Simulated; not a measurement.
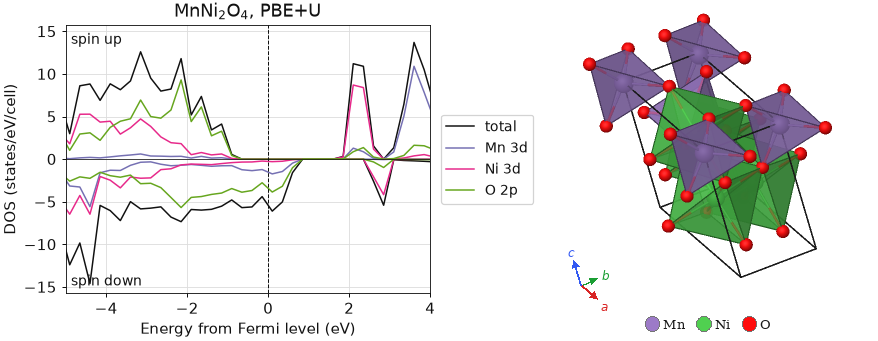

Density of states of MnNi2O4, space group P1, 14 atoms in the cell, a cell with substituted atoms, cell charge −1 e, beside the structure. Computed with an electronic-structure code: DFT with PBE, PAW plane waves, Ueff = 3.24 eV on Mn d; Ueff = 4.79 eV on Ni d, spin-polarised, 4×4×4 k mesh, 420 eV cutoff, cold smearing of 0.014 eV. Energies are counted from the Fermi level. The partial curves are projected on Löwdin-orthogonalised atomic shells. Spin-down states are drawn negative.

It is a half-metal: only one spin has states at the Fermi level. The density of states at the Fermi level is about 5.2 per eV and cell (mean within 0.25 eV), or 0.38 per atom. By projected weight, the states within 0.3 eV of the Fermi level are O 2p (65 %) and Mn 3d (30 %). At the Fermi level spin up gives about 0 and spin down about 5.2 states per eV, a polarisation (up − down)/(up + down) of about −1.0. The two spin channels differ: the cell has a net moment of 11.0 μB, with spin down in the majority.

The structure was built from a prototype or by substitution, so it need not be a known phase. The atoms aren't at rest in this cell (largest force 1.6 eV/Å), so the relaxed material can differ. The cell carries a charge of -1 e on a uniform background.

Timing: the run behind this (14 atoms in its input) needed 3.3 min of wall time on 2 threads (processor not recorded). The program was a development build.
